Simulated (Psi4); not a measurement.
# SnH₄: frequency calculation

- system: SnH₄, SMILES [H][Sn]([H])([H])[H]
- method: TPSS/def2-SVP, RKS, dispersion D3(BJ), core potentials def2 (Psi4 1.11)

The geometry was optimised with TPSS/def2-SVP.

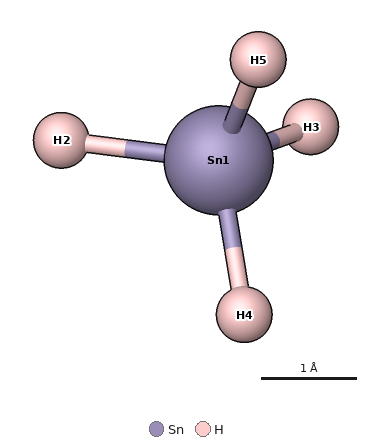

Figure 1. The structure (ball-and-stick view, seen at a tilt; atoms are numbered from 1 in the order of the input). Sticks mark near contacts.

### Summary

```tsv
quantity	value
outcome	converged
total energy	−216.580083 hartree
dispersion energy	−0.002476 hartree
basis functions	46
HOMO	−8.10 eV
LUMO	0.18 eV
dipole moment	0.00 D
hardware	1 thread of Intel Xeon (Granite Rapids), 192 GiB of memory available, shared host
wall time	2.2 min
peak memory	1.1 GiB
```

### The input (h4sn_ase.py)
```python
import numpy as np
from ase.calculators.psi4 import Psi4
from ase import Atoms
from ase.vibrations import Vibrations

atoms = Atoms(['Sn', 'H', 'H', 'H', 'H'], positions=[
    [-0.000966, -0.000222, -0.000467],
    [0.011315, -0.019343, 1.716442],
    [1.614262, 0.011019, -0.582396],
    [-0.817711, 1.405814, -0.552331],
    [-0.809740, -1.398206, -0.582760],
])
calc = Psi4(atoms=atoms, method='tpss-d3bj', basis='def2-SVP', memory='1600MB', num_threads=1, charge=0, multiplicity=1, label='psi4-calc')
atoms.calc = calc

vib = Vibrations(atoms, delta=0.01)
vib.run()
vib.summary()
```

Launch command:
```bash
python h4sn_ase.py
```

### Log
```
gradient() will perform analytic gradient computation.

   => Loading Basis Set <=

    Name: DEF2-SVP
    Role: ORBITAL
    Keyword: BASIS

    !!!  WARNING: ECP capability is in beta. Please check occupations closely.  !!!

   => TPSS-D3(BJ): Empirical Dispersion <=

        s6 =       1.000000
        s8 =       1.943500
        a1 =       0.453500
        a2 =       4.475200

         ---------------------------------------------------------
                                   SCF
                              RKS Reference
                        1 Threads,   1525 MiB Core
         ---------------------------------------------------------

  ==> Geometry <==

    Molecular point group: c1
    Full point group: C1

    Geometry (in Angstrom), charge = 0, multiplicity = 1:

       Center              X                  Y                   Z               Mass
    ------------   -----------------  -----------------  -----------------  -----------------
         SN          -0.000016182645    -0.000001398701    -0.000088012444   119.902201630000
         H            0.012264817355    -0.019122398701     1.716820987556     1.007825032230
         H            1.615211817355     0.011239601299    -0.582017012444     1.007825032230
         H           -0.816761182645     1.406034601299    -0.551952012444     1.007825032230
         H           -0.808790182645    -1.397985398701    -0.572381012444     1.007825032230

  Running in c1 symmetry.

  Rotational constants: A =      2.13406  B =      2.13073  C =      2.12460 [cm^-1]
  Rotational constants: A =  63977.42418  B =  63877.61062  C =  63693.75918 [MHz]
  Nuclear repulsion =   28.268037044717502

  Charge       = 0
  Multiplicity = 1
  Electrons    = 26
  Nalpha       = 13
  Nbeta        = 13

  ==> Algorithm <==

  SCF Algorithm Type is DF.
  DIIS enabled.
  MOM disabled.
  Fractional occupation disabled.
  Guess Type is SAD.
  Energy threshold   = 1.00e-08
  Density threshold  = 1.00e-08
  Integral threshold = 1.00e-12

  ==> Primary Basis <==

  Basis Set: DEF2-SVP
    Blend: DEF2-SVP
    Number of shells: 22
    Number of basis functions: 46
    Number of Cartesian functions: 48
    Spherical Harmonics?: true
    Max angular momentum: 2

  Core potential: DEF2-SVP
    Number of shells: 4
    Number of ECP primitives: 18
    Number of ECP core electrons: 28
    Max angular momentum: 3

  ==> DFT Potential <==

   => LibXC <=

    Version 7.1.2

   => Composite Functional: TPSS-D3BJ2B <=

    TPSS Meta-GGA XC Functional

    Deriv               =              1
    GGA                 =           TRUE
    Meta                =           TRUE

    Exchange Hybrid     =          FALSE
    MP2 Hybrid          =          FALSE

   => Exchange Functionals <=

    1.0000   XC_MGGA_X_TPSS

   => Correlation Functionals <=

    1.0000   XC_MGGA_C_TPSS

   => LibXC Density Thresholds  <==

    XC_MGGA_C_TPSS:  1.00E-15
    XC_MGGA_X_TPSS:  1.00E-15

   => Molecular Quadrature <=

    Radial Scheme          =       TREUTLER
    Pruning Scheme         =           NONE
    Nuclear Scheme         =       TREUTLER

    Blocking Scheme        =         OCTREE
    BS radius alpha        =              1
    Pruning alpha          =              1
    Radial Points          =             75
    Spherical Points       =            302
    Total Points           =         109027
    Total Blocks           =            882
    Max Points             =            256
    Max Functions          =             46
    Weights Tolerance      =       1.00E-15

   => Loading Basis Set <=

    Name: (DEF2-SVP AUX)
    Role: JKFIT
    Keyword: DF_BASIS_SCF

  ==> Integral Setup <==

  DFHelper Memory: AOs need 0.006 GiB; user supplied 0.768 GiB.
  SCF_SUBTYPE=INCORE selected. In-core MEM_DF algorithm will be used.
  Using in-core AOs.

  ==> MemDFJK: Density-Fitted J/K Matrices <==

    J tasked:                   Yes
    K tasked:                    No
    wK tasked:                   No
    Memory [MiB]:               786
    Algorithm:                 Core
    Schwarz Cutoff:           1E-12
    Mask sparsity (%):       0.0000
    Fitting Condition:        1E-10

   => Auxiliary Basis Set <=

  Basis Set: (DEF2-SVP AUX)
    Blend: DEF2-UNIVERSAL-JKFIT
    Number of shells: 70
    Number of basis functions: 290
    Number of Cartesian functions: 389
    Spherical Harmonics?: true
    Max angular momentum: 5

  Cached 100.0% of DFT collocation blocks in 0.349 [GiB].

  Minimum eigenvalue in the overlap matrix is 1.9992601978E-02.
  Reciprocal condition number of the overlap matrix is 5.0019931515E-03.
    Using symmetric orthogonalization.

  ==> Pre-Iterations <==

  SCF Guess: Superposition of Atomic Densities via on-the-fly atomic UHF (no occupation information).

   -------------------------
    Irrep   Nso     Nmo
   -------------------------
     A         46      46
   -------------------------
    Total      46      46
   -------------------------

  ==> Iterations <==

                           Total Energy        Delta E     RMS |[F,P]|

   @DF-RKS iter SAD:  -215.24307850588815   -2.15243e+02   0.00000e+00
   @DF-RKS iter   1:  -216.52156128892378   -1.27848e+00   6.24559e-03 DIIS/ADIIS
   @DF-RKS iter   2:  -216.54105267987404   -1.94914e-02   6.19218e-03 DIIS/ADIIS
   @DF-RKS iter   3:  -216.57981740039449   -3.87647e-02   4.04831e-04 DIIS/ADIIS
   @DF-RKS iter   4:  -216.58007760803127   -2.60208e-04   3.71890e-05 DIIS
   @DF-RKS iter   5:  -216.58008003429984   -2.42627e-06   1.32852e-05 DIIS
   @DF-RKS iter   6:  -216.58008035297152   -3.18672e-07   3.26661e-06 DIIS
   @DF-RKS iter   7:  -216.58008037749789   -2.45264e-08   1.57368e-07 DIIS
   @DF-RKS iter   8:  -216.58008037754993   -5.20401e-11   1.10493e-08 DIIS
   @DF-RKS iter   9:  -216.58008037755010   -1.70530e-13   1.92197e-09 DIIS
  Energy and wave function converged.

  ==> Post-Iterations <==

   Electrons on quadrature grid:
      Ntotal   =   25.9999927148 ; deviation = -7.285e-06

    Orbital Energies [Eh]
    ---------------------

    Doubly Occupied:

       1A     -4.927721     2A     -3.299028     3A     -3.299019
       4A     -3.298996     5A     -0.943443     6A     -0.943391
       7A     -0.943377     8A     -0.939561     9A     -0.939535
      10A     -0.480455    11A     -0.298035    12A     -0.297642
      13A     -0.297306

    Virtual:

      14A      0.006968    15A      0.013020    16A      0.013343
      17A      0.013978    18A      0.177217    19A      0.198682
      20A      0.198776    21A      0.198893    22A      0.284830
      23A      0.284944    24A      0.421528    25A      0.421771
      26A      0.422178    27A      0.567434    28A      0.735011
      29A      0.735295    30A      0.736811    31A      1.367680
      32A      1.367841    33A      1.368119    34A      1.551051
      35A      1.552461    36A      1.553157    37A      1.685308
      38A      1.686735    39A      1.720186    40A      1.913621
      41A      1.914113    42A      1.915167    43A     14.757021
      44A     14.758711    45A     14.760474    46A     51.716599

    Final Occupation by Irrep:
              A
    DOCC [    13 ]
    NA   [    13 ]
    NB   [    13 ]

  @DF-RKS Final Energy:  -216.58008037755010

   => Energetics <=

    Nuclear Repulsion Energy =             28.2680370447175022
    One-Electron Energy =                -434.6777460701924838
    Two-Electron Energy =                 209.2228810824330765
    DFT Exchange-Correlation Energy =     -19.3907764234860913
    Empirical Dispersion Energy =          -0.0024760110221135
    VV10 Nonlocal Energy =                  0.0000000000000000
    Total Energy =                       -216.5800803775501038

Computation Completed

Properties will be evaluated at   0.000000,   0.000000,   0.000000 [a0]

Properties computed using the SCF density matrix

 Multipole Moments:

 ------------------------------------------------------------------------------------
     Multipole            Electronic (a.u.)      Nuclear  (a.u.)        Total (a.u.)
 ------------------------------------------------------------------------------------

 L = 1.  Multiply by 2.5417464519 to convert [e a0] to [Debye]
 Dipole X            :         -0.0042942            0.0029655           -0.0013287
 Dipole Y            :         -0.0012836            0.0002563           -0.0010272
 Dipole Z            :         -0.0211769            0.0161282           -0.0050487
 Magnitude           :                                                    0.0053207

 ------------------------------------------------------------------------------------

	total time  =          3 seconds =       0.05 minutes

         ------------------------------------------------------------
                                   SCF GRAD
         ------------------------------------------------------------

  ==> Geometry <==

    Molecular point group: c1
    Full point group: C1

    Geometry (in Angstrom), charge = 0, multiplicity = 1:

       Center              X                  Y                   Z               Mass
    ------------   -----------------  -----------------  -----------------  -----------------
         SN          -0.000016182645    -0.000001398701    -0.000088012444   119.902201630000
         H            0.012264817355    -0.019122398701     1.716820987556     1.007825032230
         H            1.615211817355     0.011239601299    -0.582017012444     1.007825032230
         H           -0.816761182645     1.406034601299    -0.551952012444     1.007825032230
         H           -0.808790182645    -1.397985398701    -0.572381012444     1.007825032230

  Nuclear repulsion =   28.268037044717502

  ==> Basis Set <==

  Basis Set: DEF2-SVP
    Blend: DEF2-SVP
    Number of shells: 22
    Number of basis functions: 46
    Number of Cartesian functions: 48
    Spherical Harmonics?: true
    Max angular momentum: 2

  Core potential: DEF2-SVP
    Number of shells: 4
    Number of ECP primitives: 18
    Number of ECP core electrons: 28
    Max angular momentum: 3

  ==> DFJKGrad: Density-Fitted SCF Gradients <==

    Gradient:                    1
    J tasked:                  Yes
    K tasked:                   No
    wK tasked:                  No
    Integrals threads:           1
    Memory [MiB]:             1144
    Schwarz Cutoff:          1E-12
    Fitting Condition:       1E-10

   => Auxiliary Basis Set <=

  Basis Set: (DEF2-SVP AUX)
    Blend: DEF2-UNIVERSAL-JKFIT
    Number of shells: 70
    Number of basis functions: 290
    Number of Cartesian functions: 389
    Spherical Harmonics?: true
    Max angular momentum: 5

  ==> DFT Potential <==

   => LibXC <=

    Version 7.1.2

   => Composite Functional: TPSS-D3BJ2B <=

    TPSS Meta-GGA XC Functional

    Deriv               =              1
    GGA                 =           TRUE
    Meta                =           TRUE

    Exchange Hybrid     =          FALSE
    MP2 Hybrid          =          FALSE

   => Exchange Functionals <=

    1.0000   XC_MGGA_X_TPSS

   => Correlation Functionals <=

    1.0000   XC_MGGA_C_TPSS

   => LibXC Density Thresholds  <==

    XC_MGGA_C_TPSS:  1.00E-15
    XC_MGGA_X_TPSS:  1.00E-15

   => Molecular Quadrature <=

    Radial Scheme          =       TREUTLER
    Pruning Scheme         =           NONE
    Nuclear Scheme         =       TREUTLER

    Blocking Scheme        =         OCTREE
    BS radius alpha        =              1
    Pruning alpha          =              1
    Radial Points          =             75
    Spherical Points       =            302
    Total Points           =         109027
    Total Blocks           =            882
    Max Points             =            256
    Max Functions          =             46
    Weights Tolerance      =       1.00E-15

  -Total Gradient:
     Atom            X                  Y                   Z
    ------   -----------------  -----------------  -----------------
       1       -0.000388899125    -0.000678030456    -0.000551518572
       2       -0.000039064903    -0.000138385316    -0.000002666147
       3        0.000048414534     0.000047958307     0.000063458692
       4       -0.000018999754     0.000103229818    -0.000026036880
       5        0.000412469377     0.000660069400     0.000508095981

	total time  =          1 seconds =       0.02 minutes
```

### Standard output
```
---------------------
  #    meV     cm^-1
---------------------
  0   21.0i    169.3i
  1    9.4i     75.7i
  2    1.8i     14.3i
  3    2.3      18.7
  4    7.5      60.5
  5   20.8     167.4
  6   82.4     664.5
  7   83.4     672.7
  8   85.5     689.9
  9   92.6     747.3
 10   93.6     754.9
 11  237.2    1913.1
 12  238.8    1925.7
 13  238.8    1925.9
 14  239.0    1927.9
---------------------
Zero-point energy: 0.711 eV
```

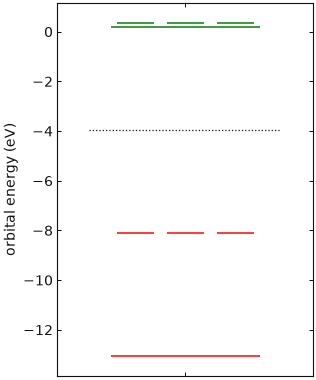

Figure 2. Orbital energies near the frontier; the dotted line parts filled from empty levels, and levels within 0.02 eV of each other stand side by side. Highest filled −8.10 eV, lowest empty 0.18 eV, 8.28 eV apart.
